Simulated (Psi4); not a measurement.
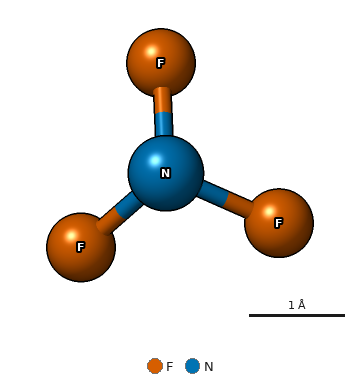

Figure 1. The structure (ball-and-stick view, seen on its broad side).

**Single-point calculation of NF3**

The run: single-point calculation of NF3. Method and program: PBE0/def2-SVP, RKS, dispersion D4 (Psi4 1.11).

The geometry comes from this level: PBE0-D4/def2-TZVP.

Input (calc.py):
```python
import psi4

psi4.set_memory(1600000000)
psi4.set_num_threads(1)
psi4.set_output_file('run.log', False)

geom = psi4.geometry("""
F      0.614010     0.000340     1.066930
N      0.353420    -0.074150    -0.266250
F     -0.636280    -1.006490    -0.312240
F     -0.331150     1.080310    -0.488440
symmetry c1
""")

psi4.set_options({
    'basis': 'def2-SVP',
})

E = psi4.energy("pbe0-d4")
print(f'total energy {E:.8f} hartree = {E * 27.211386:.5f} eV')
```

Command:
```bash
python calc.py
```

What the program printed:
```
h
    h
    h

    -----------------------------------------------------------------------

    Memory:     1.5 GiB
    Threads:    1
                ecpint, einsums, f̶o̶r̶t̶e̶, gauxc, gcp, g̶d̶m̶a̶, geometric, g̶p̶u̶_̶d̶f̶c̶c̶,
                i̶n̶t̶e̶g̶r̶a̶t̶o̶r̶x̶x̶, i̶p̶i̶, libefp, m̶d̶i̶, m̶p̶2̶d̶, m̶r̶c̶c̶, ooo,
                o̶p̶e̶n̶f̶e̶r̶m̶i̶o̶n̶p̶s̶i̶4̶, pcmsolver, p̶s̶i̶4̶f̶o̶c̶k̶c̶i̶, p̶s̶i̶x̶a̶s̶,
                p̶y̶e̶i̶n̶s̶u̶m̶s̶, r̶e̶s̶p̶, s̶i̶m̶i̶n̶t̶, s̶n̶s̶m̶p̶2̶,
                v̶2̶r̶d̶m̶_̶c̶a̶s̶s̶c̶f̶

   => Loading Basis Set <=

    Name: DEF2-SVP
    Role: ORBITAL
    Keyword: BASIS

   => PBE0-D4(BJ,EEQ)ATM: Empirical Dispersion <=

        a1 =       0.400856
        a2 =       5.029288
       alp =      16.000000
        s6 =       1.000000
        s8 =       1.200655
        s9 =       1.000000
        ga =       3.000000
        gc =       2.000000
        wf =       6.000000

         ---------------------------------------------------------
                                   SCF
                              RKS Reference
                        1 Threads,   1525 MiB Core
         ---------------------------------------------------------

  ==> Geometry <==

    Molecular point group: c1
    Full point group: C1

    Geometry (in Angstrom), charge = 0, multiplicity = 1:

       Center              X                  Y                   Z               Mass
    ------------   -----------------  -----------------  -----------------  -----------------
         F            0.638876083295    -0.004879754942     1.048197062766    18.998403162730
         N            0.378286083295    -0.079369754942    -0.284982937234    14.003074004430
         F           -0.611413916705    -1.011709754942    -0.330972937234    18.998403162730
         F           -0.306283916705     1.075090245058    -0.507172937234    18.998403162730

  Running in c1 symmetry.

  Rotational constants: A =      0.36200  B =      0.36198  C =      0.19811 [cm^-1]
  Rotational constants: A =  10852.55565  B =  10852.01153  C =   5939.18195 [MHz]
  Nuclear repulsion =  134.276059580442933

  Charge       = 0
  Multiplicity = 1
  Electrons    = 34
  Nalpha       = 17
  Nbeta        = 17

  ==> Algorithm <==

  SCF Algorithm Type is DF.
  DIIS enabled.
  MOM disabled.
  Fractional occupation disabled.
  Guess Type is SAD.
  Energy threshold   = 1.00e-06
  Density threshold  = 1.00e-06
  Integral threshold = 1.00e-12

  ==> Primary Basis <==

  Basis Set: DEF2-SVP
    Blend: DEF2-SVP
    Number of shells: 24
    Number of basis functions: 56
    Number of Cartesian functions: 60
    Spherical Harmonics?: true
    Max angular momentum: 2

  ==> DFT Potential <==

   => LibXC <=

    Version 7.1.2

   => Composite Functional: PBE0-D4BJEEQATM <=

    PBE0-d4bjeeqatm Hyb-GGA Exchange-Correlation Functional

    Deriv               =              1
    GGA                 =           TRUE
    Meta                =          FALSE

    Exchange Hybrid     =           TRUE
    MP2 Hybrid          =          FALSE

   => Exchange Functionals <=

    0.7500   Perdew, Burke & Ernzerhof

   => Exact (HF) Exchange <=

    0.2500               HF

   => Correlation Functionals <=

    1.0000   Perdew, Burke & Ernzerhof

   => LibXC Density Thresholds  <==

    XC_HYB_GGA_XC_PBEH:  1.00E-15

   => Molecular Quadrature <=

    Radial Scheme          =       TREUTLER
    Pruning Scheme         =           NONE
    Nuclear Scheme         =       TREUTLER

    Blocking Scheme        =         OCTREE
    BS radius alpha        =              1
    Pruning alpha          =              1
    Radial Points          =             75
    Spherical Points       =            302
    Total Points           =          86190
    Total Blocks           =            707
    Max Points             =            256
    Max Functions          =             55
    Weights Tolerance      =       1.00E-15

   => Loading Basis Set <=

    Name: (DEF2-SVP AUX)
    Role: JKFIT
    Keyword: DF_BASIS_SCF

  ==> Integral Setup <==

  DFHelper Memory: AOs need 0.009 GiB; user supplied 0.994 GiB.
  SCF_SUBTYPE=INCORE selected. In-core MEM_DF algorithm will be used.
  Using in-core AOs.

  ==> MemDFJK: Density-Fitted J/K Matrices <==

    J tasked:                   Yes
    K tasked:                   Yes
    wK tasked:                   No
    Memory [MiB]:              1017
    Algorithm:                 Core
    Schwarz Cutoff:           1E-12
    Mask sparsity (%):       0.1913
    Fitting Condition:        1E-10

   => Auxiliary Basis Set <=

  Basis Set: (DEF2-SVP AUX)
    Blend: DEF2-UNIVERSAL-JKFIT
    Number of shells: 100
    Number of basis functions: 308
    Number of Cartesian functions: 372
    Spherical Harmonics?: true
    Max angular momentum: 4

  Cached 100.0% of DFT collocation blocks in 0.124 [GiB].

  Minimum eigenvalue in the overlap matrix is 7.3198562917E-03.
  Reciprocal condition number of the overlap matrix is 2.0862136804E-03.
    Using symmetric orthogonalization.

  ==> Pre-Iterations <==

  SCF Guess: Superposition of Atomic Densities via on-the-fly atomic UHF (no occupation information).

   -------------------------
    Irrep   Nso     Nmo
   -------------------------
     A         56      56
   -------------------------
    Total      56      56
   -------------------------

  ==> Iterations <==

                           Total Energy        Delta E     RMS |[F,P]|

   @DF-RKS iter SAD:  -353.18449794421753   -3.53184e+02   0.00000e+00
   @DF-RKS iter   1:  -353.38271698682513   -1.98219e-01   8.89593e-03 ADIIS/DIIS
   @DF-RKS iter   2:  -353.23778627405483    1.44931e-01   1.47646e-02 ADIIS/DIIS
   @DF-RKS iter   3:  -353.46245375103069   -2.24667e-01   7.07957e-04 ADIIS/DIIS
   @DF-RKS iter   4:  -353.46300961453863   -5.55864e-04   8.79005e-05 DIIS
   @DF-RKS iter   5:  -353.46301919879357   -9.58425e-06   9.93933e-06 DIIS
   @DF-RKS iter   6:  -353.46301931606291   -1.17269e-07   3.85610e-06 DIIS
   @DF-RKS iter   7:  -353.46301933308376   -1.70209e-08   4.17176e-07 DIIS
  Energy and wave function converged.

  ==> Post-Iterations <==

   Electrons on quadrature grid:
      Ntotal   =   33.9999998538 ; deviation = -1.462e-07

    Orbital Energies [Eh]
    ---------------------

    Doubly Occupied:

       1A    -24.846584     2A    -24.846418     3A    -24.846404
       4A    -14.671483     5A     -1.407743     6A     -1.264720
       7A     -1.264707     8A     -0.836065     9A     -0.656630
      10A     -0.656625    11A     -0.609396    12A     -0.513533
      13A     -0.513530    14A     -0.466859    15A     -0.466855
      16A     -0.451936    17A     -0.365520

    Virtual:

      18A      0.042220    19A      0.042229    20A      0.057564
      21A      0.557167    22A      0.659861    23A      0.659864
      24A      0.723973    25A      1.038327    26A      1.038332
      27A      1.079274    28A      1.113140    29A      1.113147
      30A      1.234906    31A      1.316644    32A      1.316646
      33A      1.328562    34A      1.680753    35A      1.680759
      36A      1.804085    37A      1.882224    38A      1.882229
      39A      2.190633    40A      2.265613    41A      2.265640
      42A      2.990592    43A      3.015757    44A      3.016720
      45A      3.016730    46A      3.039086    47A      3.043558
      48A      3.043574    49A      3.100728    50A      3.100731
      51A      3.424361    52A      3.424378    53A      3.475562
      54A      3.582995    55A      3.918679    56A      3.918701

    Final Occupation by Irrep:
              A
    DOCC [    17 ]
    NA   [    17 ]
    NB   [    17 ]

  @DF-RKS Final Energy:  -353.46301933308376

   => Energetics <=

    Nuclear Repulsion Energy =            134.2760595804429329
    One-Electron Energy =                -757.6875891015345132
    Two-Electron Energy =                 298.6082416734321896
    DFT Exchange-Correlation Energy =     -28.6586765770260996
    Empirical Dispersion Energy =          -0.0010549083983287
    VV10 Nonlocal Energy =                  0.0000000000000000
    Total Energy =                       -353.4630193330837642

Computation Completed

Properties will be evaluated at   0.000000,   0.000000,   0.000000 [a0]

Properties computed using the SCF density matrix

 Multipole Moments:

 ------------------------------------------------------------------------------------
     Multipole            Electronic (a.u.)      Nuclear  (a.u.)        Total (a.u.)
 ------------------------------------------------------------------------------------

 L = 1.  Multiply by 2.5417464519 to convert [e a0] to [Debye]
 Dipole X            :         -0.2315219            0.2619290            0.0304071
 Dipole Y            :          0.0486042           -0.0549564           -0.0063522
 Dipole Z            :          0.1744235           -0.1973249           -0.0229015
 Magnitude           :                                                    0.0385930

 ------------------------------------------------------------------------------------

	total time  =          5 seconds =       0.08 minutes
```

Standard output:
```
total energy -353.46301933 hartree = -9618.21866 eV
```

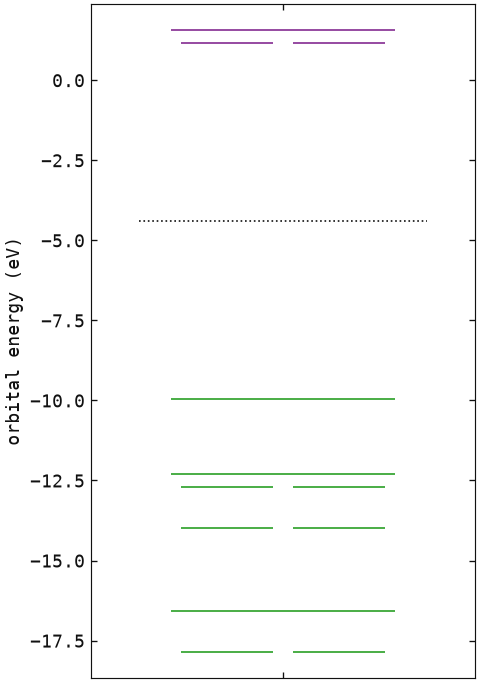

Figure 2. Orbital energies near the frontier; the dotted line parts filled from empty levels, and levels within 0.02 eV of each other stand side by side. Highest filled −9.95 eV, lowest empty 1.15 eV, 11.10 eV apart.

Key numbers:

| quantity | value |
| --- | --- |
| outcome | converged |
| total energy | −353.463019 hartree |
| dispersion energy | −0.001055 hartree |
| basis functions | 56 |
| HOMO | −9.95 eV |
| LUMO | 1.15 eV |
| dipole moment | 0.10 D |
| hardware | 1 thread of AMD EPYC (Zen 3), 192 GiB of memory available, shared host |
| wall time | 6.9 s |
| peak memory | 0.33 GiB |
